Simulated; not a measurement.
# Layer-resolved density of states of Ta₂C(OH)₂ MXene under honeycomb ZnO

The density of states of Ta₂C(OH)₂ MXene under honeycomb ZnO, projected onto the atoms of each layer (PBE-D3(BJ), 18 × 18 k-points in the plane). Symbols along the top name the layers, the dashed line is the Fermi level. The brightest or darkest 1 % of values share one colour.

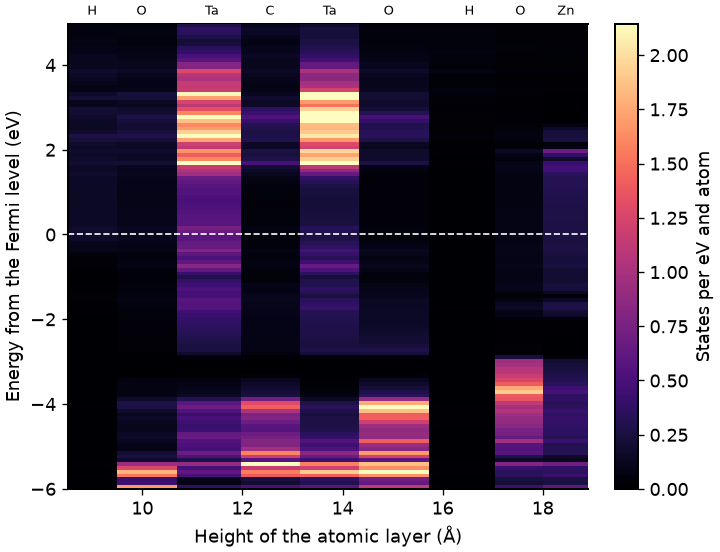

Within 1 eV of the Fermi level the Ta layer at 11.4 Å has the most states, 0.60 per eV and atom, and the H layer at 16.5 Å the fewest, 0.00. Spin–orbit coupling is left out. Both sheets share one cell in the plane, so at least one of them is strained.

Unless a measurement is named, the values are calculated.

Measured cost: 53 s on 4 threads of Arm Neoverse V1, shared host (SCF, bands and DOS, PBE-D3(BJ), Ta2ZnH2CO3, 9 atoms, k-mesh 18×18×1, cutoff 420 eV).
